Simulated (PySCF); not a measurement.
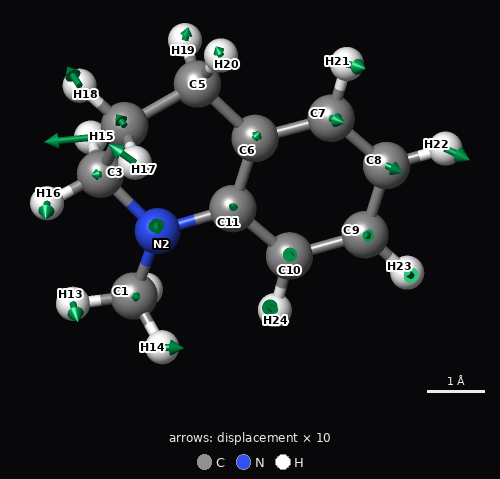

A relaxation of C10H13N. The starting structure is drawn; green arrows show the displacements, 10 times their true length. The two geometries are superimposed by the best rigid fit.

Style: ball-and-stick. Shown from a free direction.

The start comes from GFN2-xTB.

Level of theory: PBE0-D3(BJ)/def2-SVP geometry optimisation, gas phase in PySCF 2.14.0, density-fitted response routines. 

> Atoms of which element are displaced furthest, and by how much?

Hydrogen: up to 0.083 Å, against 0.042 Å for nitrogen.

> What happened in the run?

Over 4 geometry steps the energy falls by 0.061 eV. The largest force component goes from 0.62 to 0.017 eV/Å. The largest move after the best rigid fit is that of an H atom, 0.083 Å. By element the largest moves are H 0.083 Å, N 0.042 Å, C 0.033 Å. Some distances before and after: C–H 1.081 → 1.093 Å, C–C 1.407 → 1.419 Å, C–C 1.381 → 1.391 Å, C–H 1.102 → 1.112 Å. The run took of the order of 6 core-minutes on a shared host.
